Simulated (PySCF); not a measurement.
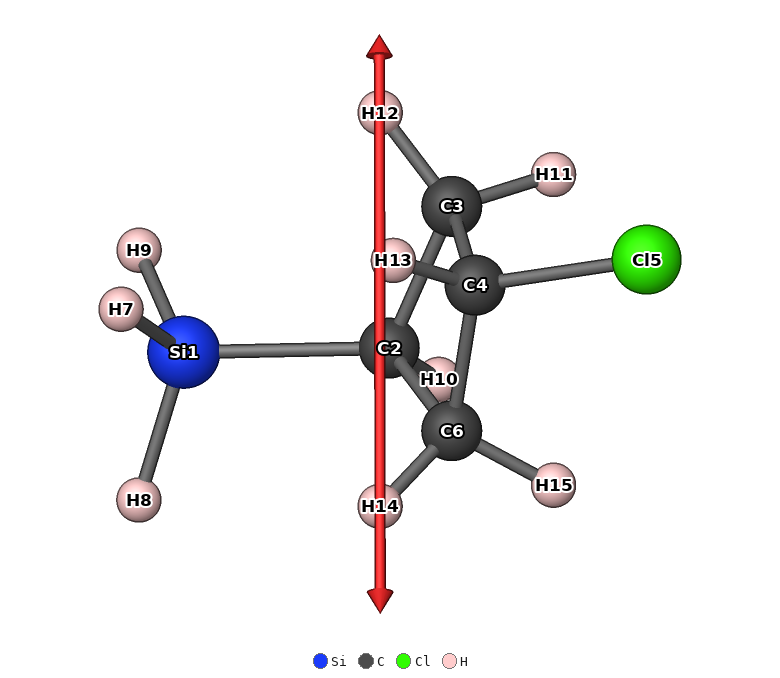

The double arrow shows the direction of the transition dipole to excited singlet state 5 (its length means nothing). The geometry was computed by an optimisation with GFN2-xTB. No frequency run is at hand to confirm it as a minimum. Properties computed with TDDFT PBE0/def2-SVPD, vertical, gas phase, core orbitals frozen in the response (PySCF 2.14.0).

Give its energy, strength and character.

7.73 eV (160 nm), oscillator strength 0.018, mainly HOMO−1 → LUMO+1 (weight 0.53); transition dipole 0.79 D.

The geometry is semi-empirical. Around Si such bond lengths and angles can be off by a tenth of an ångström or more and by several degrees, and values that hang on the shape move with them.

Run time: the TDDFT PBE0/def2-SVPD run behind this (15 atoms in its input) took 32 s of wall time on one thread of Arm Neoverse V1, with a peak memory of 0.84 GiB. The host was shared with other jobs, which can slow a run.
